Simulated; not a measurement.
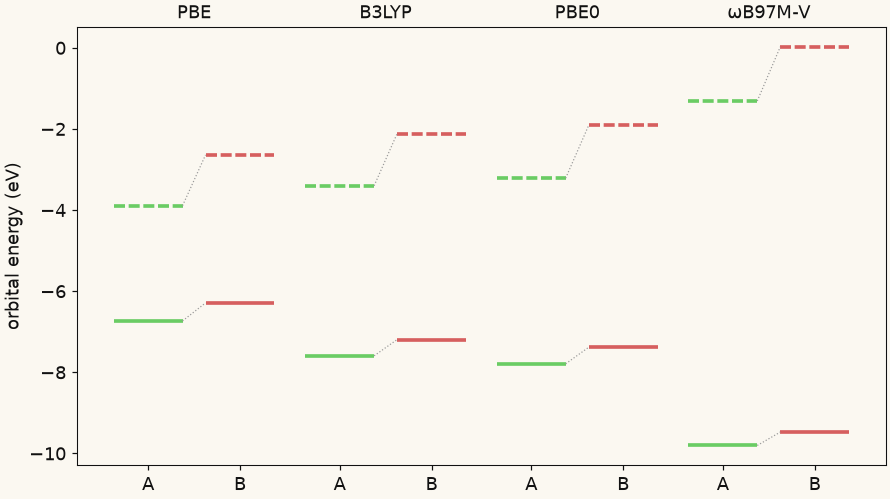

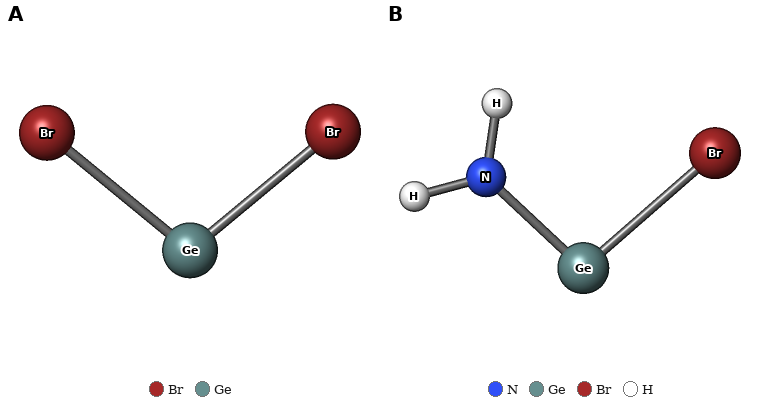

One change: A, GeBr₂ (SMILES [Br][Ge][Br]), becomes B, GeNH₂Br (SMILES [NH2][Ge][Br]). Br on Ge is replaced by NH₂. HOMO (solid) and LUMO (dashed) computed in def2-TZVPP at PBE0-D4/def2-TZVP geometries, both minima by their frequencies, gas phase. Empty levels above zero depend strongly on the basis.

> What does the change do to HOMO and LUMO?

PBE: the HOMO rises by 0.44 eV, the LUMO rises by 1.25 eV, and the separation goes from 2.84 to 3.65 eV. B3LYP: the HOMO rises by 0.40 eV, the LUMO rises by 1.28 eV, and the separation goes from 4.19 to 5.08 eV. PBE0: the HOMO rises by 0.41 eV, the LUMO rises by 1.30 eV, and the separation goes from 4.58 to 5.47 eV. ωB97M-V: the HOMO rises by 0.33 eV, the LUMO rises by 1.33 eV, and the separation goes from 8.49 to 9.50 eV.

> Do the functionals agree on the effect?

They agree on the direction for both levels; the HOMO shift lies between 0.33 and 0.44 eV and the LUMO shift between 1.25 and 1.33 eV, while the separations themselves differ by up to 5.8 eV between functionals.
